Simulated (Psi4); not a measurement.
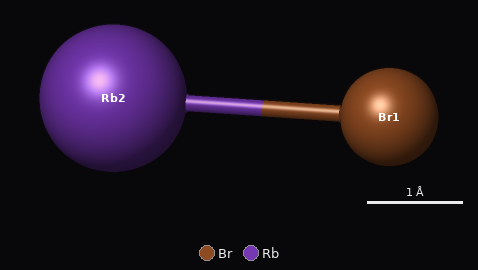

Fig. 1: The input geometry (ball-and-stick view, seen at a tilt; atoms are numbered from 1 in the order of the input). Sticks mark near contacts. Bond lengths as drawn: Br–Rb 2.94 Å.

## Single-point calculation, with input and output: RbBr

- system: RbBr, SMILES [Br][Rb]
- method: HF/STO-3G, RHF (Psi4 1.11)

Input file (brrb.in):
```
memory 1600 mb

molecule geom {
  0 1
  Br
  Rb 1 2.944744
  symmetry c1
  no_reorient
  no_com
}

set puream true
set e_convergence 1e-09
set d_convergence 1e-08
set scf_type pk

e, wfn = energy('hf/STO-3G', return_wfn=True)
oeprop(wfn, 'MAYER_INDICES', 'DIPOLE', 'WIBERG_LOWDIN_INDICES', title='HF')
```

Machine: 1 thread of Intel Xeon (Granite Rapids), 64 GiB of memory available, shared host.

Launch command:
```bash
psi4 brrb.in brrb.out -n 1
```

The program's output:
```
Psi4 1.11 release

   => Loading Basis Set <=

    Name: STO-3G
    Role: ORBITAL
    Keyword: BASIS

         ---------------------------------------------------------
                                   SCF
                              RHF Reference
                        1 Threads,   1525 MiB Core
         ---------------------------------------------------------

  ==> Geometry <==

    Molecular point group: c1
    Full point group: C_inf_v

    Geometry (in Angstrom), charge = 0, multiplicity = 1:

       Center              X                  Y                   Z               Mass
    ------------   -----------------  -----------------  -----------------  -----------------
         BR           0.000000000000     0.000000000000    -1.526236275482    78.918337600000
         RB           0.000000000000     0.000000000000     1.418507724518    84.911789737900

  Running in c1 symmetry.

  Rotational constants: A = ************  B =      0.04753  C =      0.04753 [cm^-1]
  Rotational constants: A = ************  B =   1424.85265  C =   1424.85265 [MHz]
  Nuclear repulsion =  232.714452535653351

  Charge       = 0
  Multiplicity = 1
  Electrons    = 72
  Nalpha       = 36
  Nbeta        = 36

  ==> Algorithm <==

  SCF Algorithm Type is PK.
  DIIS enabled.
  MOM disabled.
  Fractional occupation disabled.
  Guess Type is SAD.
  Energy threshold   = 1.00e-09
  Density threshold  = 1.00e-08
  Integral threshold = 1.00e-12

  ==> Primary Basis <==

  Basis Set: STO-3G
    Blend: STO-3G
    Number of shells: 18
    Number of basis functions: 40
    Number of Cartesian functions: 42
    Spherical Harmonics?: true
    Max angular momentum: 2

  ==> Integral Setup <==

  Using in-core PK algorithm.
   Calculation information:
      Number of atoms:                   2
      Number of AO shells:              18
      Number of primitives:             54
      Number of atomic orbitals:        42
      Number of basis functions:        40

      Integral cutoff                 1.00e-12
      Number of threads:                 1

  Performing in-core PK
  Using 673220 doubles for integral storage.
  We computed 9180 shell quartets total.
  Whereas there are 14706 unique shell quartets.

  ==> DiskJK: Disk-Based J/K Matrices <==

    J tasked:                  Yes
    K tasked:                  Yes
    wK tasked:                  No
    Memory [MiB]:             1144
    Schwarz Cutoff:          1E-12

  Minimum eigenvalue in the overlap matrix is 2.9592476531E-01.
  Reciprocal condition number of the overlap matrix is 1.6498730159E-01.
    Using symmetric orthogonalization.

  ==> Pre-Iterations <==

  SCF Guess: Superposition of Atomic Densities via on-the-fly atomic UHF (no occupation information).

   -------------------------
    Irrep   Nso     Nmo
   -------------------------
     A         40      40
   -------------------------
    Total      40      40
   -------------------------

  ==> Iterations <==

                        Total Energy        Delta E     RMS |[F,P]|

   @RHF iter SAD: -5450.31014873740696   -5.45031e+03   0.00000e+00
   @RHF iter   1: -5452.36929709225660   -2.05915e+00   3.31953e-03 DIIS/ADIIS
   @RHF iter   2: -5452.39823402139791   -2.89369e-02   8.48424e-04 DIIS/ADIIS
   @RHF iter   3: -5452.40056117361928   -2.32715e-03   2.03985e-04 DIIS/ADIIS
   @RHF iter   4: -5452.40073988654876   -1.78713e-04   3.21563e-05 DIIS
   @RHF iter   5: -5452.40074408243436   -4.19589e-06   3.97106e-06 DIIS
   @RHF iter   6: -5452.40074415598519   -7.35508e-08   3.77444e-07 DIIS
   @RHF iter   7: -5452.40074415623621   -2.51021e-10   4.34586e-08 DIIS
   @RHF iter   8: -5452.40074415623985   -3.63798e-12   3.90061e-09 DIIS
  Energy and wave function converged.

  ==> Post-Iterations <==

    Orbital Energies [Eh]
    ---------------------

    Doubly Occupied:

       1A   -545.439494     2A   -484.140424     3A    -73.085433
       4A    -67.289173     5A    -67.289173     6A    -67.288892
       7A    -62.875948     8A    -57.424457     9A    -57.423757
      10A    -57.423757    11A    -11.532371    12A     -9.105176
      13A     -9.105176    14A     -9.103485    15A     -8.842280
      16A     -6.589243    17A     -6.585294    18A     -6.585294
      19A     -3.940569    20A     -3.940569    21A     -3.939063
      22A     -3.939063    23A     -3.938563    24A     -1.942434
      25A     -1.941098    26A     -1.941098    27A     -1.937201
      28A     -1.937201    29A     -1.453990    30A     -0.789133
      31A     -0.789133    32A     -0.788810    33A     -0.632573
      34A     -0.139013    35A     -0.131178    36A     -0.131178

    Virtual:

      37A      0.259354    38A      0.518480    39A      0.518480
      40A      0.627982

    Final Occupation by Irrep:
              A
    DOCC [    36 ]
    NA   [    36 ]
    NB   [    36 ]

  @RHF Final Energy: -5452.40074415623985

   => Energetics <=

    Nuclear Repulsion Energy =            232.7144525356533507
    One-Electron Energy =               -8087.4690048278025643
    Two-Electron Energy =                2402.3538081359097305
    Total Energy =                      -5452.4007441562389431

Computation Completed

Properties will be evaluated at   0.000000,   0.000000,   0.000000 [a0]

Properties computed using the SCF density matrix

 Multipole Moments:

 ------------------------------------------------------------------------------------
     Multipole            Electronic (a.u.)      Nuclear  (a.u.)        Total (a.u.)
 ------------------------------------------------------------------------------------

 L = 1.  Multiply by 2.5417464519 to convert [e a0] to [Debye]
 Dipole X            :         -0.0000000            0.0000000           -0.0000000
 Dipole Y            :          0.0000000            0.0000000            0.0000000
 Dipole Z            :          6.2316029           -1.7640288            4.4675741
 Magnitude           :                                                    4.4675741

 ------------------------------------------------------------------------------------

	total time  =          0 seconds =       0.00 minutes

Properties will be evaluated at   0.000000,   0.000000,   0.000000 [a0]

Properties computed using the HF density matrix

 Multipole Moments:

 ------------------------------------------------------------------------------------
     Multipole            Electronic (a.u.)      Nuclear  (a.u.)        Total (a.u.)
 ------------------------------------------------------------------------------------

 L = 1.  Multiply by 2.5417464519 to convert [e a0] to [Debye]
 Dipole X            :         -0.0000000            0.0000000           -0.0000000
 Dipole Y            :          0.0000000            0.0000000            0.0000000
 Dipole Z            :          6.2316029           -1.7640288            4.4675741
 Magnitude           :                                                    4.4675741

 ------------------------------------------------------------------------------------

  Mayer Bond Indices:

  Irrep: 1 Size: 2 x 2

                 1                   2

    1     0.00000000000000     0.50979441759424
    2     0.50979441759424     0.00000000000000

  Atomic Valences:

 #  #
 Irrep: 1
      1:    0.509794417594236
      2:    0.509794417594236

  Wiberg Bond Indices using Orthogonal Lowdin Orbitals:

  Irrep: 1 Size: 2 x 2

                 1                   2

    1     0.00000000000000     0.54313882604299
    2     0.54313882604299     0.00000000000000

  Atomic Valences:

 #  #
 Irrep: 1
      1:    0.543138826042991
      2:    0.543138826042991

    Psi4 run time: 0:00:00.61
```

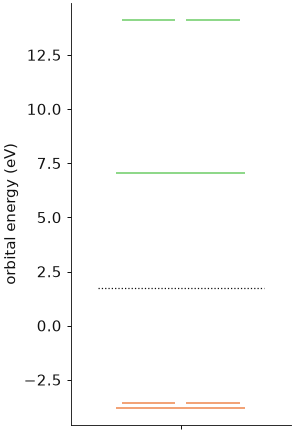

Fig. 2: Orbital energies near the frontier; the dotted line parts filled from empty levels, and levels within 0.02 eV of each other stand side by side. Highest filled −3.57 eV, lowest empty 7.06 eV, 10.63 eV apart.

Key numbers:

| quantity | value |
| --- | --- |
| outcome | converged |
| total energy | −5452.400744 hartree |
| basis functions | 40 |
| HOMO | −3.57 eV |
| LUMO | 7.06 eV |
| dipole moment | 11.36 D |
| wall time | 1.4 s |
| peak memory | 0.2 GiB |
